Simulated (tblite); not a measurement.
**Run report: C$_{2}$H$_{9}$GaO, molecular dynamics (part 1 of 3)**

- system: C$_{2}$H$_{9}$GaO, SMILES C[O+](C)[GaH3-]
- method: GFN2-xTB Langevin dynamics, gas phase (tblite 0.8.0)

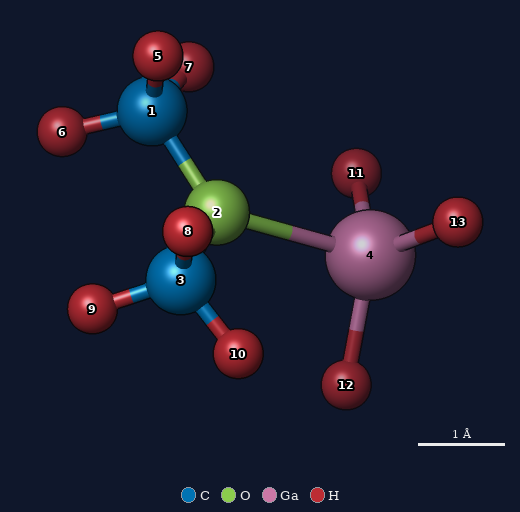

**Figure 1.** The starting structure (ball-and-stick view, seen at a tilt; atoms are numbered from 1 in the order of the input). Sticks mark near contacts.

Input file:
```
{"job": {"kind": "md", "xc": "GFN2-xTB", "basis": "xTB", "temperature": 200, "steps": 2000, "every": 50}, "charge": 0, "multiplicity": 1}
C     -0.319566     1.499777     0.026934
O     -0.109761     0.105092    -0.085826
C     -1.281495    -0.666606     0.096528
Ga     1.727466    -0.885515    -0.152571
H     -0.709227     1.756933     1.016894
H     -1.017029     1.844809    -0.743079
H      0.652898     1.971073    -0.117282
H     -1.711212    -0.493824     1.088016
H     -2.022879    -0.427839    -0.672991
H     -0.979846    -1.711910     0.005617
H      2.575797     0.329113    -0.610259
H      1.339776    -1.969214    -1.194151
H      1.850691    -1.351403     1.324441
```

The first line tells a small driver script what to run in tblite; the rest is the geometry in Å.

Machine: 1 CPU thread, shared host.

Launched with:
```bash
OMP_NUM_THREADS=1 python <driver script> task.json out
```

What the program printed:
```
t/fs     T/K      E/eV
    0.0   166.7   -384.21666
   25.0   158.6   -384.04452
   50.0   127.6   -383.96613
   75.0   165.1   -383.93134
  100.0   193.5   -383.91335
  125.0   209.0   -383.87820
  150.0   224.4   -383.98070
  175.0   272.4   -383.98627
  200.0   137.7   -383.80772
  225.0   217.0   -383.88668
  250.0   255.1   -383.75798
  275.0   232.4   -383.77505
  300.0   243.3   -383.72246
  325.0   229.1   -383.71482
  350.0   364.4   -383.92633
  375.0   293.7   -383.73744
  400.0   349.5   -383.68404
  425.0   369.6   -383.67929
  450.0   266.5   -383.57332
  475.0   349.0   -383.67291
  500.0   306.8   -383.71462
  525.0   339.2   -383.78600
  550.0   397.3   -383.85988
  575.0   273.6   -383.78236
  600.0   361.6   -383.96434
  625.0   247.9   -383.89168
  650.0   288.4   -383.79221
  675.0   376.8   -383.75334
  700.0   482.2   -383.79429
  725.0   318.1   -383.66457
  750.0   377.3   -383.69647
  775.0   304.8   -383.71598
  800.0   277.0   -383.69120
  825.0   345.0   -383.77968
  850.0   355.3   -383.57195
  875.0   368.4   -383.62911
  900.0   353.6   -383.89743
  925.0   300.9   -383.72634
  950.0   208.8   -383.58384
  975.0   216.6   -383.73285
 1000.0   343.1   -383.64215
```

Trajectory as extended XYZ (Å, eV, eV/Å), 41 frames, from step=0 to step=40:
```
13
Properties=species:S:1:pos:R:3:forces:R:3 step=0 time_fs=0.0 energy=-384.21666 temperature=166.7
C    -0.3196    1.4998    0.0269    0.0010   0.0032  -0.0039
O    -0.1098    0.1051   -0.0858    0.0067  -0.0027  -0.0060
C    -1.2815   -0.6666    0.0965   -0.0035  -0.0019   0.0032
Ga    1.7275   -0.8855   -0.1526    0.0031   0.0003   0.0027
H    -0.7092    1.7569    1.0169   -0.0009  -0.0033  -0.0019
H    -1.0170    1.8448   -0.7431   -0.0014   0.0019  -0.0022
H     0.6529    1.9711   -0.1173   -0.0060   0.0045   0.0002
H    -1.7112   -0.4938    1.0880   -0.0060  -0.0029   0.0059
H    -2.0229   -0.4278   -0.6730    0.0024   0.0019   0.0008
H    -0.9798   -1.7119    0.0056   -0.0027   0.0020   0.0050
H     2.5758    0.3291   -0.6103    0.0074  -0.0033   0.0027
H     1.3398   -1.9692   -1.1942   -0.0001   0.0039  -0.0050
H     1.8507   -1.3514    1.3244    0.0001  -0.0035  -0.0015
13
Properties=species:S:1:pos:R:3:forces:R:3 step=1 time_fs=25.0 energy=-384.04452 temperature=158.6
C    -0.3171    1.4799    0.0135    0.1331  -0.8792  -0.3476
O    -0.0927    0.0790   -0.0411   -0.4429  -0.7886  -0.3431
C    -1.3078   -0.6799    0.0917    0.9461  -0.7434  -0.4261
Ga    1.7280   -0.8700   -0.1558   -0.2406  -0.4003  -0.3264
H    -0.5910    1.7104    1.0389   -0.2729   0.5714  -0.1107
H    -1.0294    1.7228   -0.7731   -0.4588   0.3293   0.3232
H     0.6219    1.9095   -0.2878    0.5188   0.4056   0.2285
H    -1.6988   -0.4599    1.0670   -0.6847   0.1032   0.3584
H    -1.9922   -0.4615   -0.7466    0.1471   0.0162   0.4571
H    -1.0418   -1.7763    0.0680   -0.0515   1.0191  -0.0911
H     2.4183    0.3319   -0.7680    0.2825   0.2988  -0.1941
H     1.2856   -2.0544   -1.0901    0.0815   0.1658   0.1416
H     2.0363   -1.2093    1.2946    0.0421  -0.0979   0.3303
13
Properties=species:S:1:pos:R:3:forces:R:3 step=2 time_fs=50.0 energy=-383.96613 temperature=127.6
C    -0.3034    1.4655   -0.0464    0.9457   0.0643  -1.8296
O    -0.1239    0.0855   -0.0076   -0.1537  -2.0094  -0.3107
C    -1.3121   -0.7543    0.0672    0.3973   1.2464  -0.8497
Ga    1.7312   -0.8522   -0.1434    0.0714  -0.3015   0.3150
H    -0.6496    1.7510    0.9123   -0.3759   0.9918   0.7406
H    -0.9716    1.7212   -0.8986    0.0454   0.1284   0.6357
H     0.7306    1.8489   -0.3308   -1.1202  -0.0870   0.6830
H    -1.7785   -0.6127    1.0275   -0.5483   0.3131   0.2129
H    -1.9685   -0.5402   -0.8216    0.3668  -0.0953   0.9436
H    -0.9822   -1.7731    0.0287    0.3952  -0.5430  -0.2026
H     2.4696    0.3324   -0.7737    0.1463   0.1980  -0.0552
H     1.3689   -2.0459   -1.0605   -0.0725  -0.0438  -0.0601
H     2.0596   -1.2525    1.3478   -0.0974   0.1379  -0.2228
13
Properties=species:S:1:pos:R:3:forces:R:3 step=3 time_fs=75.0 energy=-383.93134 temperature=165.1
C    -0.3577    1.4624   -0.0374    0.5529  -0.5376  -1.0299
O    -0.0858    0.0741   -0.0207   -0.4184  -1.2186   0.0848
C    -1.2599   -0.7764    0.0398   -0.0188   1.5830  -0.0999
Ga    1.7293   -0.8483   -0.1388    0.1412   0.2377   1.0406
H    -0.9190    1.6557    0.8666    0.0161   0.7803   0.1125
H    -0.9299    1.6768   -0.9715    0.1504   0.2297   0.6617
H     0.6697    1.9069   -0.1263   -1.0619   0.0085   0.4115
H    -1.7975   -0.6623    0.9968    0.1373   0.2248  -0.3606
H    -1.8662   -0.4921   -0.8269   -0.3732  -0.0670   0.2378
H    -0.9993   -1.8006   -0.0673    0.6935  -0.7741  -0.0565
H     2.5534    0.3626   -0.6281    0.1286   0.0901  -0.0137
H     1.2857   -1.8482   -1.1822   -0.0075  -0.4890  -0.2045
H     1.8144   -1.1598    1.4645    0.0598  -0.0677  -0.7840
13
Properties=species:S:1:pos:R:3:forces:R:3 step=4 time_fs=100.0 energy=-383.91335 temperature=193.5
C    -0.3904    1.4384    0.0097   -1.8860  -1.4050  -0.7329
O    -0.0782    0.0627   -0.0676    0.7629  -0.7493   0.3039
C    -1.2106   -0.7618    0.0093    0.1794  -0.7741   0.5717
Ga    1.7225   -0.8343   -0.1318    0.5303  -0.5082   0.1178
H    -1.0479    1.5130    0.8774    0.1703   0.8085   0.1860
H    -0.9790    1.6629   -0.9106    0.3765   0.4325   0.4640
H     0.5404    1.9171    0.0568    0.9559   1.0230   0.1617
H    -1.7990   -0.5601    0.9007   -0.2009   0.2671   0.1565
H    -1.7590   -0.6213   -0.8791   -1.1689   0.2358  -1.0603
H    -0.9725   -1.8358    0.0507    0.6077   0.3090   0.0040
H     2.6392    0.3881   -0.5188   -0.2247  -0.1552   0.1567
H     1.3885   -1.8924   -1.2266   -0.0283   0.1015  -0.1605
H     1.9178   -1.6091    1.2500   -0.0742   0.4144  -0.1683
13
Properties=species:S:1:pos:R:3:forces:R:3 step=5 time_fs=125.0 energy=-383.87820 temperature=209.0
C    -0.3253    1.4890    0.0708   -1.2368  -1.7232  -0.7706
O    -0.1376    0.0733   -0.0645    1.2894  -0.1457   0.2654
C    -1.2441   -0.7436   -0.0543   -0.1167  -1.7820   0.0260
Ga    1.7284   -0.8544   -0.1309    0.1066   0.3694  -1.0021
H    -0.9168    1.6770    0.9485    0.0851   0.3576   0.7161
H    -0.9487    1.7316   -0.7889    0.2796   0.8235  -0.2577
H     0.6895    1.8106    0.0711    0.3747   0.9080   0.0049
H    -1.8436   -0.6331    0.8131   -0.7120   0.5118   1.1091
H    -1.8724   -0.6575   -0.9183   -0.3256   0.3230  -0.7791
H    -0.9174   -1.8167   -0.0020    0.2161   0.7176  -0.2510
H     2.4458    0.5417   -0.2686    0.0905  -0.1667   0.1001
H     1.5644   -1.6010   -1.5409    0.0014   0.0684   0.5105
H     1.8620   -1.6237    1.1652   -0.0523  -0.2618   0.3284
13
Properties=species:S:1:pos:R:3:forces:R:3 step=6 time_fs=150.0 energy=-383.98070 temperature=224.4
C    -0.3038    1.4679    0.1072    0.6027  -0.3998  -0.7124
O    -0.1352    0.0737   -0.0622    0.4842  -0.0913  -0.1049
C    -1.2956   -0.7215   -0.1123   -0.8205   1.2196  -0.2213
Ga    1.7317   -0.8558   -0.1338    0.1563   0.0865   0.5393
H    -0.8305    1.6698    1.0112   -0.0438   0.2624   1.0475
H    -0.9438    1.8151   -0.6907    0.0351   0.5237  -0.5934
H     0.7393    1.8685    0.0676   -0.9718   0.0063   0.1206
H    -1.8740   -0.6447    0.8221   -0.0108   0.1756  -0.2559
H    -1.9309   -0.4647   -1.0078    0.4492  -0.1773   0.7698
H    -0.9174   -1.7017   -0.1821    0.2757  -1.3828  -0.2610
H     2.6836    0.3636   -0.0647   -0.0657   0.0886  -0.1894
H     1.7867   -1.8652   -1.2656   -0.1026  -0.0776  -0.4525
H     1.4738   -1.5030    1.2322    0.0119  -0.2339   0.3136
13
Properties=species:S:1:pos:R:3:forces:R:3 step=7 time_fs=175.0 energy=-383.98627 temperature=272.4
C    -0.3889    1.4758    0.1500    0.9545  -0.6888  -0.4014
O    -0.0835    0.0934   -0.1606   -1.2857   0.2248   0.8053
C    -1.3010   -0.6805   -0.1178   -0.6251   1.2031  -1.0098
Ga    1.7438   -0.8703   -0.1138   -0.2085  -0.6497   0.0912
H    -0.8631    1.5111    1.1353    0.3036   0.2646  -0.0085
H    -1.1010    1.8277   -0.6025    0.1852   0.2480   0.0033
H     0.6020    2.0041    0.0882   -1.0602  -0.2883   0.2100
H    -1.8966   -0.6350    0.8191    0.7071   0.2805  -0.2882
H    -1.9477   -0.2851   -0.9625    0.3780  -0.4346   0.7943
H    -1.0783   -1.7006   -0.3304    0.4516  -0.7276  -0.1166
H     2.6804    0.3124   -0.2797    0.1902   0.3895   0.2199
H     1.6154   -1.6825   -1.4346   -0.1265  -0.1200   0.0299
H     1.5375   -1.7008    1.2325    0.1358   0.2986  -0.3294
13
Properties=species:S:1:pos:R:3:forces:R:3 step=8 time_fs=200.0 energy=-383.80772 temperature=137.7
C    -0.3976    1.5175    0.1307    0.0022  -0.2030   1.0324
O    -0.1719    0.1770   -0.1928    0.1483  -1.0278   0.2284
C    -1.2949   -0.6756   -0.1814    1.0339  -1.9084  -0.2503
Ga    1.7595   -0.8972   -0.0938   -0.3690  -0.5004   0.3977
H    -0.8380    1.5374    1.1655    0.3434   0.4856  -0.7360
H    -1.0609    1.9901   -0.5918   -0.0319   0.1391  -0.0278
H     0.6248    1.9125    0.0945   -0.4094   0.4602   0.1940
H    -1.8844   -0.7530    0.7307    0.3858   0.3062   0.3976
H    -1.9518   -0.4340   -0.9735   -0.8181   0.4245  -1.0096
H    -0.8570   -1.7163   -0.4216   -0.5917   1.2311   0.4329
H     2.5317    0.4048   -0.0050    0.3241   0.4681  -0.1182
H     1.2593   -1.4919   -1.4597    0.3177  -0.1690   0.2024
H     2.0328   -1.8168    1.2683   -0.3353   0.2939  -0.7434
13
Properties=species:S:1:pos:R:3:forces:R:3 step=9 time_fs=225.0 energy=-383.88668 temperature=217.0
C    -0.4451    1.5758    0.0312   -0.4032  -0.7460   0.0086
O    -0.1544    0.2004   -0.1321   -0.8463  -1.3194  -0.4653
C    -1.2948   -0.6566   -0.2744    0.7255  -1.8272   0.6563
Ga    1.7676   -0.9137   -0.0592   -0.3044  -0.2983  -0.5689
H    -0.8604    1.7263    1.0417    0.1850   0.3116  -0.3106
H    -1.1599    1.9057   -0.7428    0.2939   0.0339   0.2607
H     0.5436    1.9663   -0.1223    0.2043   0.9334   0.1988
H    -1.8602   -0.7815    0.6642    0.2508   0.3295  -0.0444
H    -1.9971   -0.4219   -1.0498   -0.0755   0.7415  -0.5591
H    -0.9167   -1.7071   -0.5329   -0.0560   1.2582   0.3282
H     2.5962    0.4083   -0.1722    0.0228  -0.0688   0.2916
H     1.6677   -1.6697   -1.5015   -0.0592   0.1844   0.4676
H     1.5895   -1.9138    1.1842    0.0623   0.4672  -0.2634
13
Properties=species:S:1:pos:R:3:forces:R:3 step=10 time_fs=250.0 energy=-383.75798 temperature=255.1
C    -0.4748    1.5384   -0.0236    0.2457  -0.6870  -1.3730
O    -0.1249    0.1698   -0.0913   -0.8353  -0.4106  -0.6961
C    -1.2895   -0.5854   -0.3293   -0.7854  -1.2821  -0.7003
Ga    1.7705   -0.9188   -0.0500   -0.0247   0.7350   0.6905
H    -1.1089    1.6850    0.8266   -0.1234   0.5207   0.5608
H    -1.0052    1.7968   -0.9626    0.0842   0.1837   0.3982
H     0.4985    1.9766   -0.0359    0.3550   1.0418   0.4821
H    -1.9491   -0.5704    0.5387   -0.2410   0.4455  -0.0052
H    -1.8733   -0.3972   -1.2912    0.8044   0.6319   1.0686
H    -1.0490   -1.6408   -0.4443    0.6890  -0.2517   0.1164
H     2.8688    0.1304    0.4279   -0.2280  -0.1249  -0.3746
H     1.6755   -1.4779   -1.4440    0.0680  -0.1966  -0.4547
H     1.1211   -1.5690    1.1607   -0.0086  -0.6056   0.2872
13
Properties=species:S:1:pos:R:3:forces:R:3 step=11 time_fs=275.0 energy=-383.77505 temperature=232.4
C    -0.3396    1.5815   -0.0448    0.8043  -1.8792   0.0917
O    -0.0975    0.1175   -0.1102   -1.0927   0.8452  -0.0766
C    -1.2955   -0.6158   -0.3965   -0.1352  -0.6975  -0.5458
Ga    1.7318   -0.9058   -0.0210    0.0196   0.2134  -0.5386
H    -1.1148    1.6876    0.7101    0.0443   0.5474  -0.0576
H    -0.6122    1.9053   -1.0345   -0.3912   0.2619  -0.2527
H     0.6275    2.0408    0.2148   -0.4318  -0.2267   0.1613
H    -2.1779   -0.3782    0.1960    0.1915   0.7195   0.1694
H    -1.5990   -0.7247   -1.4523    0.3264   1.1480  -0.0403
H    -1.1422   -1.6597   -0.2014    0.8295  -0.7512   0.7130
H     2.7186    0.1972    0.3514    0.0107   0.2125   0.3502
H     1.7815   -1.1823   -1.5198   -0.0088  -0.1372  -0.4794
H     1.4169   -2.1471    0.7702   -0.1665  -0.2563   0.5054
13
Properties=species:S:1:pos:R:3:forces:R:3 step=12 time_fs=300.0 energy=-383.72246 temperature=243.3
C    -0.2117    1.5417   -0.0067   -0.7784  -1.2811   0.1035
O    -0.1169    0.1028   -0.1337    0.3617   0.2172   0.4478
C    -1.2570   -0.6496   -0.3993   -0.4817  -1.8352   0.3786
Ga    1.7039   -0.8879   -0.0321   -0.3160  -0.4952   0.0264
H    -1.0412    1.7451    0.7306    0.8701   0.2658  -0.8806
H    -0.3214    1.9311   -1.0116   -0.6095   0.4724  -0.0340
H     0.7798    1.8242    0.3267   -0.0222   0.2117   0.4415
H    -2.1837   -0.3923    0.0915   -0.0956   0.8304   0.3413
H    -1.4597   -0.8551   -1.4230   -0.1073   0.7617  -1.4011
H    -1.0913   -1.7009   -0.0736    0.5216   0.4026   0.4688
H     2.2060    0.3059    0.7831    0.5246   0.1524   0.0132
H     1.9831   -1.1528   -1.5727    0.0167   0.0987   0.4122
H     1.2799   -2.1363    0.8691    0.1160   0.1986  -0.3175
```

Cost: the tblite run behind this (13 atoms in its input) took 25 s on one thread (processor not recorded).
